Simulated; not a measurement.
**Run report: BSiNH6ClF, molecular dynamics (part 1 of 5)**

BSiNH6ClF, computed with RKS PBE-D4/def2-SVP.

It belongs to a series of runs on one base structure; here: dynamics from the highest image of the converged band. Figures and captions count atoms from 1; the log counts them from 0 in places.

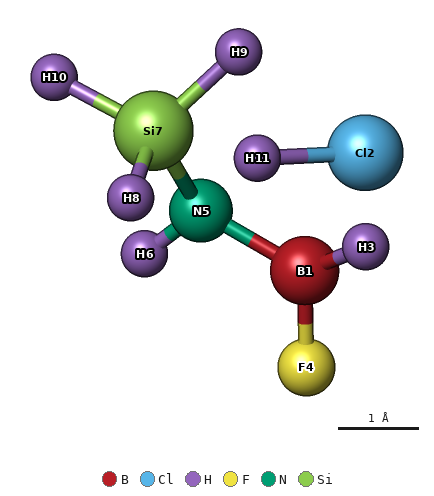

Figure 1. The input geometry (ball-and-stick view, seen at a tilt; atoms are numbered from 1 in the order of the input).

**Summary**

```csv
quantity,value
outcome,finished
mean temperature over the second half,531 K
trajectory,"200 steps, 100 fs"
ensemble,nve
temperature in the input,300.0 K
time step,0.5 fs
potential energy (last step),−25359.2620 eV
mean-field energy (last step),−25359.0199 eV
largest force (length of the vector) (last step),2.525 eV/Å
hardware,"4 threads of AMD EPYC (Zen 2), 12 GiB of memory available, shared host"
wall time,3.2 min (CPU time 12 min)
peak memory,0.17 GiB
```

So short a trajectory is not equilibrated.

**Input file**
```yaml
crystal:
  periodic: [false, false, false]
  atoms:
    - { symbol: B, position_ang: [0.114484, -0.637579, -0.020767] }
    - { symbol: Cl, position_ang: [-0.676287, 1.11234, 1.46111] }
    - { symbol: H, position_ang: [1.233543, -0.232041, -0.250964] }
    - { symbol: F, position_ang: [-0.802055, -0.714234, -0.992885] }
    - { symbol: "N", position_ang: [-0.11038, -1.5498, 1.173847] }
    - { symbol: H, position_ang: [-0.964657, -2.116849, 1.072332] }
    - { symbol: Si, position_ang: [1.286275, -2.36173, 1.966497] }
    - { symbol: H, position_ang: [1.96189, -3.310308, 1.019088] }
    - { symbol: H, position_ang: [2.228421, -1.279184, 2.388817] }
    - { symbol: H, position_ang: [0.747685, -3.110832, 3.148522] }
    - { symbol: H, position_ang: [-0.48992, -0.379984, 1.733503] }
basis:
  gaussian: { orbitals: def2-SVP }
hamiltonian:
  xc: pbe
  dispersion: d4
md:
  timestep: 0.5
  n_steps: 200
  ensemble: nve
  temperature: 300.0
  initial_velocities: maxwell_boltzmann
  seed: 11729
```

Launch command:
```bash
dft run input.yaml --threads 4 --pin off --max-ram 5120MiB --backend cpu --events-out ev --progress --plain --runs-dir out
```

**Log**
```
Engine: dft, x86_64-unknown-linux-gnu
Functional definition: PBE
  parameter kappa = 0.804
  parameter beta = 0.06672455060314922
  exchange = pbe_x(kappa = kappa, mu = beta*pi^2/3)
  correlation = pbe_c(beta = beta)
1213 factors; their error is unknown
mean field evaluation 1: about -25352.4520 eV, gradient 5.6e1 eV
mean field evaluation 2: about -25336.4457 eV, gradient 9.9e1 eV
mean field evaluation 4: about -25358.5760 eV, gradient 5.8e0 eV
mean field evaluation 8: about -25358.6619 eV, gradient 1.6e-1 eV
mean field evaluation 16: about -25358.5884 eV, gradient 1.3e-4 eV
mean field -25358.58839691 eV, -931.9109349178 hartree, gradient 2.3e-5 eV, S^2 0.000000; 0 other end points of the search recorded, 0 dependent functions left out
the calculation of the forces begins
reference -25358.58843208 eV, -931.9109362105 hartree; 29, 29 occupied and 79, 79 virtual orbitals, 1213 factors
md step     0: t =     0.00 fs  T =   300.0 K  F+E_penalty+E_count = -25358.83170154 eV  E_kin = 0.349002 eV  conserved = -25358.48269954 eV  (28 SCF iters)
these checks for a lower state are left out or cut short: starts, cluster_reference, orbital_swaps, neighbouring_geometries, increment
1213 factors; their error is unknown
mean field -25358.57728227 eV, -931.9105264623 hartree, gradient 8.3e-6 eV, S^2 0.000000; 0 other end points of the search recorded, 0 dependent functions left out
the calculation of the forces begins
reference -25358.57731738 eV, -931.9105277525 hartree; 29, 29 occupied and 79, 79 virtual orbitals, 1213 factors
md step     1: t =     0.50 fs  T =   290.7 K  F+E_penalty+E_count = -25358.82075182 eV  E_kin = 0.338147 eV  conserved = -25358.48260470 eV  (30 SCF iters, 3 dispersion substeps)
[... from here on the SCF iterations and repeated set-up lines of each step are left out, up to the last step ...]
md step     2: t =     1.00 fs  T =   265.5 K  F+E_penalty+E_count = -25358.79085458 eV  E_kin = 0.308917 eV  conserved = -25358.48193798 eV  (30 SCF iters, 3 dispersion substeps)
md step     3: t =     1.50 fs  T =   233.8 K  F+E_penalty+E_count = -25358.75296553 eV  E_kin = 0.272039 eV  conserved = -25358.48092621 eV  (30 SCF iters, 3 dispersion substeps)
md step     4: t =     2.00 fs  T =   208.6 K  F+E_penalty+E_count = -25358.72285160 eV  E_kin = 0.242710 eV  conserved = -25358.48014159 eV  (31 SCF iters, 3 dispersion substeps)
md step     5: t =     2.50 fs  T =   199.8 K  F+E_penalty+E_count = -25358.71249135 eV  E_kin = 0.232398 eV  conserved = -25358.48009296 eV  (31 SCF iters, 3 dispersion substeps)
md step     6: t =     3.00 fs  T =   208.0 K  F+E_penalty+E_count = -25358.72267291 eV  E_kin = 0.241922 eV  conserved = -25358.48075062 eV  (30 SCF iters, 3 dispersion substeps)
md step     7: t =     3.50 fs  T =   225.1 K  F+E_penalty+E_count = -25358.74340066 eV  E_kin = 0.261810 eV  conserved = -25358.48159031 eV  (31 SCF iters, 3 dispersion substeps)
md step     8: t =     4.00 fs  T =   240.2 K  F+E_penalty+E_count = -25358.76151539 eV  E_kin = 0.279422 eV  conserved = -25358.48209375 eV  (31 SCF iters, 3 dispersion substeps)
md step     9: t =     4.50 fs  T =   246.2 K  F+E_penalty+E_count = -25358.76853747 eV  E_kin = 0.286437 eV  conserved = -25358.48210060 eV  (30 SCF iters, 3 dispersion substeps)
md step    10: t =     5.00 fs  T =   242.2 K  F+E_penalty+E_count = -25358.76349975 eV  E_kin = 0.281744 eV  conserved = -25358.48175531 eV  (31 SCF iters, 3 dispersion substeps)
md step    11: t =     5.50 fs  T =   231.9 K  F+E_penalty+E_count = -25358.75112607 eV  E_kin = 0.269833 eV  conserved = -25358.48129341 eV  (31 SCF iters, 3 dispersion substeps)
md step    12: t =     6.00 fs  T =   221.3 K  F+E_penalty+E_count = -25358.73835268 eV  E_kin = 0.257454 eV  conserved = -25358.48089892 eV  (31 SCF iters, 3 dispersion substeps)
md step    13: t =     6.50 fs  T =   215.5 K  F+E_penalty+E_count = -25358.73140922 eV  E_kin = 0.250735 eV  conserved = -25358.48067416 eV  (31 SCF iters, 3 dispersion substeps)
md step    14: t =     7.00 fs  T =   217.8 K  F+E_penalty+E_count = -25358.73408665 eV  E_kin = 0.253426 eV  conserved = -25358.48066102 eV  (31 SCF iters, 3 dispersion substeps)
md step    15: t =     7.50 fs  T =   228.7 K  F+E_penalty+E_count = -25358.74697096 eV  E_kin = 0.266104 eV  conserved = -25358.48086703 eV  (31 SCF iters, 3 dispersion substeps)
md step    16: t =     8.00 fs  T =   245.9 K  F+E_penalty+E_count = -25358.76731090 eV  E_kin = 0.286044 eV  conserved = -25358.48126719 eV  (31 SCF iters, 3 dispersion substeps)
md step    17: t =     8.50 fs  T =   264.5 K  F+E_penalty+E_count = -25358.78945546 eV  E_kin = 0.307666 eV  conserved = -25358.48178942 eV  (30 SCF iters, 3 dispersion substeps)
md step    18: t =     9.00 fs  T =   278.3 K  F+E_penalty+E_count = -25358.80606328 eV  E_kin = 0.323772 eV  conserved = -25358.48229166 eV  (29 SCF iters, 3 dispersion substeps)
md step    19: t =     9.50 fs  T =   281.8 K  F+E_penalty+E_count = -25358.81037053 eV  E_kin = 0.327808 eV  conserved = -25358.48256259 eV  (30 SCF iters, 3 dispersion substeps)
md step    20: t =    10.00 fs  T =   272.5 K  F+E_penalty+E_count = -25358.79943911 eV  E_kin = 0.317059 eV  conserved = -25358.48238007 eV  (30 SCF iters, 3 dispersion substeps)
md step    21: t =    10.50 fs  T =   254.2 K  F+E_penalty+E_count = -25358.77738449 eV  E_kin = 0.295728 eV  conserved = -25358.48165680 eV  (31 SCF iters, 3 dispersion substeps)
md step    22: t =    11.00 fs  T =   237.0 K  F+E_penalty+E_count = -25358.75635902 eV  E_kin = 0.275740 eV  conserved = -25358.48061931 eV  (30 SCF iters, 3 dispersion substeps)
md step    23: t =    11.50 fs  T =   234.6 K  F+E_penalty+E_count = -25358.75276434 eV  E_kin = 0.272927 eV  conserved = -25358.47983760 eV  (30 SCF iters, 3 dispersion substeps)
md step    24: t =    12.00 fs  T =   256.7 K  F+E_penalty+E_count = -25358.77858068 eV  E_kin = 0.298678 eV  conserved = -25358.47990313 eV  (30 SCF iters, 3 dispersion substeps)
md step    25: t =    12.50 fs  T =   302.4 K  F+E_penalty+E_count = -25358.83271732 eV  E_kin = 0.351812 eV  conserved = -25358.48090570 eV  (30 SCF iters, 3 dispersion substeps)
md step    26: t =    13.00 fs  T =   358.9 K  F+E_penalty+E_count = -25358.89980441 eV  E_kin = 0.417525 eV  conserved = -25358.48227976 eV  (29 SCF iters, 3 dispersion substeps)
md step    27: t =    13.50 fs  T =   408.5 K  F+E_penalty+E_count = -25358.95847611 eV  E_kin = 0.475202 eV  conserved = -25358.48327378 eV  (29 SCF iters, 3 dispersion substeps)
md step    28: t =    14.00 fs  T =   437.6 K  F+E_penalty+E_count = -25358.99259483 eV  E_kin = 0.509094 eV  conserved = -25358.48350064 eV  (30 SCF iters, 3 dispersion substeps)
md step    29: t =    14.50 fs  T =   442.2 K  F+E_penalty+E_count = -25358.99745849 eV  E_kin = 0.514410 eV  conserved = -25358.48304846 eV  (31 SCF iters, 3 dispersion substeps)
md step    30: t =    15.00 fs  T =   427.0 K  F+E_penalty+E_count = -25358.97901891 eV  E_kin = 0.496784 eV  conserved = -25358.48223509 eV  (31 SCF iters, 3 dispersion substeps)
md step    31: t =    15.50 fs  T =   402.2 K  F+E_penalty+E_count = -25358.94931500 eV  E_kin = 0.467948 eV  conserved = -25358.48136667 eV  (31 SCF iters, 3 dispersion substeps)
md step    32: t =    16.00 fs  T =   379.1 K  F+E_penalty+E_count = -25358.92171632 eV  E_kin = 0.441072 eV  conserved = -25358.48064393 eV  (31 SCF iters, 3 dispersion substeps)
md step    33: t =    16.50 fs  T =   367.4 K  F+E_penalty+E_count = -25358.90760077 eV  E_kin = 0.427429 eV  conserved = -25358.48017175 eV  (31 SCF iters, 3 dispersion substeps)
md step    34: t =    17.00 fs  T =   373.5 K  F+E_penalty+E_count = -25358.91448804 eV  E_kin = 0.434486 eV  conserved = -25358.48000193 eV  (31 SCF iters, 3 dispersion substeps)
md step    35: t =    17.50 fs  T =   399.6 K  F+E_penalty+E_count = -25358.94508445 eV  E_kin = 0.464922 eV  conserved = -25358.48016285 eV  (31 SCF iters, 3 dispersion substeps)
md step    36: t =    18.00 fs  T =   443.7 K  F+E_penalty+E_count = -25358.99681203 eV  E_kin = 0.516149 eV  conserved = -25358.48066304 eV  (31 SCF iters, 3 dispersion substeps)
md step    37: t =    18.50 fs  T =   498.8 K  F+E_penalty+E_count = -25359.06176379 eV  E_kin = 0.580294 eV  conserved = -25358.48146948 eV  (30 SCF iters, 3 dispersion substeps)
md step    38: t =    19.00 fs  T =   554.4 K  F+E_penalty+E_count = -25359.12743923 eV  E_kin = 0.644982 eV  conserved = -25358.48245743 eV  (29 SCF iters, 3 dispersion substeps)
md step    39: t =    19.50 fs  T =   597.9 K  F+E_penalty+E_count = -25359.17896561 eV  E_kin = 0.695607 eV  conserved = -25358.48335832 eV  (29 SCF iters, 3 dispersion substeps)
md step    40: t =    20.00 fs  T =   618.6 K  F+E_penalty+E_count = -25359.20346360 eV  E_kin = 0.719697 eV  conserved = -25358.48376667 eV  (30 SCF iters, 3 dispersion substeps)
md step    41: t =    20.50 fs  T =   612.8 K  F+E_penalty+E_count = -25359.19622037 eV  E_kin = 0.712918 eV  conserved = -25358.48330220 eV  (28 SCF iters, 3 dispersion substeps)
md step    42: t =    21.00 fs  T =   588.0 K  F+E_penalty+E_count = -25359.16602341 eV  E_kin = 0.684077 eV  conserved = -25358.48194673 eV  (28 SCF iters, 3 dispersion substeps)
md step    43: t =    21.50 fs  T =   562.5 K  F+E_penalty+E_count = -25359.13471970 eV  E_kin = 0.654403 eV  conserved = -25358.48031670 eV  (29 SCF iters, 3 dispersion substeps)
md step    44: t =    22.00 fs  T =   557.1 K  F+E_penalty+E_count = -25359.12751633 eV  E_kin = 0.648089 eV  conserved = -25358.47942777 eV  (28 SCF iters, 3 dispersion substeps)
md step    45: t =    22.50 fs  T =   582.9 K  F+E_penalty+E_count = -25359.15796036 eV  E_kin = 0.678054 eV  conserved = -25358.47990628 eV  (29 SCF iters, 3 dispersion substeps)
md step    46: t =    23.00 fs  T =   633.9 K  F+E_penalty+E_count = -25359.21886977 eV  E_kin = 0.737454 eV  conserved = -25358.48141535 eV  (29 SCF iters, 3 dispersion substeps)
md step    47: t =    23.50 fs  T =   691.3 K  F+E_penalty+E_count = -25359.28721232 eV  E_kin = 0.804238 eV  conserved = -25358.48297399 eV  (28 SCF iters, 3 dispersion substeps)
md step    48: t =    24.00 fs  T =   734.7 K  F+E_penalty+E_count = -25359.33849920 eV  E_kin = 0.854719 eV  conserved = -25358.48378019 eV  (29 SCF iters, 3 dispersion substeps)
md step    49: t =    24.50 fs  T =   752.5 K  F+E_penalty+E_count = -25359.35904694 eV  E_kin = 0.875388 eV  conserved = -25358.48365908 eV  (29 SCF iters, 3 dispersion substeps)
md step    50: t =    25.00 fs  T =   744.7 K  F+E_penalty+E_count = -25359.34928963 eV  E_kin = 0.866382 eV  conserved = -25358.48290793 eV  (30 SCF iters, 3 dispersion substeps)
md step    51: t =    25.50 fs  T =   720.2 K  F+E_penalty+E_count = -25359.31981917 eV  E_kin = 0.837877 eV  conserved = -25358.48194178 eV  (30 SCF iters, 3 dispersion substeps)
md step    52: t =    26.00 fs  T =   691.2 K  F+E_penalty+E_count = -25359.28518353 eV  E_kin = 0.804109 eV  conserved = -25358.48107417 eV  (29 SCF iters, 3 dispersion substeps)
md step    53: t =    26.50 fs  T =   669.1 K  F+E_penalty+E_count = -25359.25888189 eV  E_kin = 0.778407 eV  conserved = -25358.48047450 eV  (31 SCF iters, 3 dispersion substeps)
md step    54: t =    27.00 fs  T =   662.1 K  F+E_penalty+E_count = -25359.25045001 eV  E_kin = 0.770238 eV  conserved = -25358.48021247 eV  (31 SCF iters, 3 dispersion substeps)
md step    55: t =    27.50 fs  T =   673.8 K  F+E_penalty+E_count = -25359.26415044 eV  E_kin = 0.783845 eV  conserved = -25358.48030519 eV  (31 SCF iters, 3 dispersion substeps)
md step    56: t =    28.00 fs  T =   703.0 K  F+E_penalty+E_count = -25359.29858191 eV  E_kin = 0.817836 eV  conserved = -25358.48074616 eV  (30 SCF iters, 3 dispersion substeps)
md step    57: t =    28.50 fs  T =   743.8 K  F+E_penalty+E_count = -25359.34681995 eV  E_kin = 0.865325 eV  conserved = -25358.48149527 eV  (30 SCF iters, 3 dispersion substeps)
md step    58: t =    29.00 fs  T =   786.3 K  F+E_penalty+E_count = -25359.39718852 eV  E_kin = 0.914741 eV  conserved = -25358.48244797 eV  (28 SCF iters, 3 dispersion substeps)
md step    59: t =    29.50 fs  T =   818.1 K  F+E_penalty+E_count = -25359.43513706 eV  E_kin = 0.951748 eV  conserved = -25358.48338872 eV  (30 SCF iters, 3 dispersion substeps)
md step    60: t =    30.00 fs  T =   827.7 K  F+E_penalty+E_count = -25359.44682199 eV  E_kin = 0.962843 eV  conserved = -25358.48397938 eV  (29 SCF iters, 3 dispersion substeps)
md step    61: t =    30.50 fs  T =   808.5 K  F+E_penalty+E_count = -25359.42438605 eV  E_kin = 0.940533 eV  conserved = -25358.48385296 eV  (28 SCF iters, 3 dispersion substeps)
md step    62: t =    31.00 fs  T =   763.7 K  F+E_penalty+E_count = -25359.37130564 eV  E_kin = 0.888449 eV  conserved = -25358.48285640 eV  (28 SCF iters, 3 dispersion substeps)
md step    63: t =    31.50 fs  T =   707.3 K  F+E_penalty+E_count = -25359.30416765 eV  E_kin = 0.822850 eV  conserved = -25358.48131715 eV  (29 SCF iters, 3 dispersion substeps)
md step    64: t =    32.00 fs  T =   659.4 K  F+E_penalty+E_count = -25359.24719024 eV  E_kin = 0.767150 eV  conserved = -25358.48004051 eV  (28 SCF iters, 3 dispersion substeps)
md step    65: t =    32.50 fs  T =   636.2 K  F+E_penalty+E_count = -25359.21994857 eV  E_kin = 0.740102 eV  conserved = -25358.47984666 eV  (27 SCF iters, 3 dispersion substeps)
md step    66: t =    33.00 fs  T =   639.9 K  F+E_penalty+E_count = -25359.22535968 eV  E_kin = 0.744462 eV  conserved = -25358.48089788 eV  (28 SCF iters, 3 dispersion substeps)
md step    67: t =    33.50 fs  T =   657.5 K  F+E_penalty+E_count = -25359.24745241 eV  E_kin = 0.764948 eV  conserved = -25358.48250453 eV  (29 SCF iters, 3 dispersion substeps)
md step    68: t =    34.00 fs  T =   668.6 K  F+E_penalty+E_count = -25359.26151557 eV  E_kin = 0.777822 eV  conserved = -25358.48369332 eV  (30 SCF iters, 3 dispersion substeps)
md step    69: t =    34.50 fs  T =   657.3 K  F+E_penalty+E_count = -25359.24854569 eV  E_kin = 0.764606 eV  conserved = -25358.48393989 eV  (30 SCF iters, 3 dispersion substeps)
md step    70: t =    35.00 fs  T =   619.1 K  F+E_penalty+E_count = -25359.20351983 eV  E_kin = 0.720173 eV  conserved = -25358.48334634 eV  (30 SCF iters, 3 dispersion substeps)
md step    71: t =    35.50 fs  T =   560.6 K  F+E_penalty+E_count = -25359.13448356 eV  E_kin = 0.652152 eV  conserved = -25358.48233108 eV  (31 SCF iters, 3 dispersion substeps)
md step    72: t =    36.00 fs  T =   494.5 K  F+E_penalty+E_count = -25359.05654185 eV  E_kin = 0.575247 eV  conserved = -25358.48129443 eV  (31 SCF iters, 3 dispersion substeps)
md step    73: t =    36.50 fs  T =   434.3 K  F+E_penalty+E_count = -25358.98566804 eV  E_kin = 0.505183 eV  conserved = -25358.48048541 eV  (30 SCF iters, 3 dispersion substeps)
md step    74: t =    37.00 fs  T =   390.7 K  F+E_penalty+E_count = -25358.93458431 eV  E_kin = 0.454565 eV  conserved = -25358.48001978 eV  (29 SCF iters, 3 dispersion substeps)
md step    75: t =    37.50 fs  T =   370.3 K  F+E_penalty+E_count = -25358.91071448 eV  E_kin = 0.430783 eV  conserved = -25358.47993187 eV  (30 SCF iters, 3 dispersion substeps)
md step    76: t =    38.00 fs  T =   374.1 K  F+E_penalty+E_count = -25358.91547571 eV  E_kin = 0.435257 eV  conserved = -25358.48021846 eV  (31 SCF iters, 3 dispersion substeps)
md step    77: t =    38.50 fs  T =   398.4 K  F+E_penalty+E_count = -25358.94431367 eV  E_kin = 0.463469 eV  conserved = -25358.48084445 eV  (31 SCF iters, 3 dispersion substeps)
md step    78: t =    39.00 fs  T =   434.7 K  F+E_penalty+E_count = -25358.98737598 eV  E_kin = 0.505658 eV  conserved = -25358.48171803 eV  (27 SCF iters, 3 dispersion substeps)
md step    79: t =    39.50 fs  T =   471.5 K  F+E_penalty+E_count = -25359.03116158 eV  E_kin = 0.548509 eV  conserved = -25358.48265233 eV  (30 SCF iters, 3 dispersion substeps)
md step    80: t =    40.00 fs  T =   497.1 K  F+E_penalty+E_count = -25359.06167203 eV  E_kin = 0.578326 eV  conserved = -25358.48334620 eV  (30 SCF iters, 3 dispersion substeps)
md step    81: t =    40.50 fs  T =   503.5 K  F+E_penalty+E_count = -25359.06920676 eV  E_kin = 0.585763 eV  conserved = -25358.48344394 eV  (30 SCF iters, 3 dispersion substeps)
md step    82: t =    41.00 fs  T =   490.8 K  F+E_penalty+E_count = -25359.05369196 eV  E_kin = 0.570971 eV  conserved = -25358.48272093 eV  (30 SCF iters, 3 dispersion substeps)
md step    83: t =    41.50 fs  T =   469.6 K  F+E_penalty+E_count = -25359.02765050 eV  E_kin = 0.546308 eV  conserved = -25358.48134289 eV  (29 SCF iters, 3 dispersion substeps)
md step    84: t =    42.00 fs  T =   458.3 K  F+E_penalty+E_count = -25359.01309743 eV  E_kin = 0.533112 eV  conserved = -25358.47998547 eV  (29 SCF iters, 3 dispersion substeps)
md step    85: t =    42.50 fs  T =   474.0 K  F+E_penalty+E_count = -25359.03097258 eV  E_kin = 0.551425 eV  conserved = -25358.47954768 eV  (29 SCF iters, 3 dispersion substeps)
md step    86: t =    43.00 fs  T =   522.0 K  F+E_penalty+E_count = -25359.08777277 eV  E_kin = 0.607317 eV  conserved = -25358.48045574 eV  (30 SCF iters, 3 dispersion substeps)
md step    87: t =    43.50 fs  T =   590.8 K  F+E_penalty+E_count = -25359.16948750 eV  E_kin = 0.687302 eV  conserved = -25358.48218504 eV  (30 SCF iters, 3 dispersion substeps)
md step    88: t =    44.00 fs  T =   658.2 K  F+E_penalty+E_count = -25359.24932726 eV  E_kin = 0.765653 eV  conserved = -25358.48367457 eV  (29 SCF iters, 3 dispersion substeps)
md step    89: t =    44.50 fs  T =   704.1 K  F+E_penalty+E_count = -25359.30334229 eV  E_kin = 0.819128 eV  conserved = -25358.48421408 eV  (30 SCF iters, 3 dispersion substeps)
md step    90: t =    45.00 fs  T =   720.1 K  F+E_penalty+E_count = -25359.32147522 eV  E_kin = 0.837676 eV  conserved = -25358.48379906 eV  (30 SCF iters, 3 dispersion substeps)
md step    91: t =    45.50 fs  T =   709.6 K  F+E_penalty+E_count = -25359.30840043 eV  E_kin = 0.825552 eV  conserved = -25358.48284810 eV  (29 SCF iters, 3 dispersion substeps)
md step    92: t =    46.00 fs  T =   684.1 K  F+E_penalty+E_count = -25359.27769214 eV  E_kin = 0.795889 eV  conserved = -25358.48180281 eV  (30 SCF iters, 3 dispersion substeps)
md step    93: t =    46.50 fs  T =   656.8 K  F+E_penalty+E_count = -25359.24507516 eV  E_kin = 0.764124 eV  conserved = -25358.48095138 eV  (31 SCF iters, 3 dispersion substeps)
md step    94: t =    47.00 fs  T =   638.9 K  F+E_penalty+E_count = -25359.22370666 eV  E_kin = 0.743276 eV  conserved = -25358.48043049 eV  (31 SCF iters, 3 dispersion substeps)
md step    95: t =    47.50 fs  T =   637.3 K  F+E_penalty+E_count = -25359.22172609 eV  E_kin = 0.741436 eV  conserved = -25358.48029016 eV  (30 SCF iters, 3 dispersion substeps)
md step    96: t =    48.00 fs  T =   653.9 K  F+E_penalty+E_count = -25359.24127463 eV  E_kin = 0.760737 eV  conserved = -25358.48053813 eV  (30 SCF iters, 3 dispersion substeps)
md step    97: t =    48.50 fs  T =   685.3 K  F+E_penalty+E_count = -25359.27833621 eV  E_kin = 0.797187 eV  conserved = -25358.48114911 eV  (29 SCF iters, 3 dispersion substeps)
md step    98: t =    49.00 fs  T =   723.1 K  F+E_penalty+E_count = -25359.32325383 eV  E_kin = 0.841213 eV  conserved = -25358.48204083 eV  (29 SCF iters, 3 dispersion substeps)
md step    99: t =    49.50 fs  T =   755.8 K  F+E_penalty+E_count = -25359.36226223 eV  E_kin = 0.879233 eV  conserved = -25358.48302910 eV  (29 SCF iters, 3 dispersion substeps)
md step   100: t =    50.00 fs  T =   770.9 K  F+E_penalty+E_count = -25359.38062741 eV  E_kin = 0.896827 eV  conserved = -25358.48380017 eV  (29 SCF iters, 3 dispersion substeps)
md step   101: t =    50.50 fs  T =   759.6 K  F+E_penalty+E_count = -25359.36767179 eV  E_kin = 0.883715 eV  conserved = -25358.48395724 eV  (29 SCF iters, 3 dispersion substeps)
```
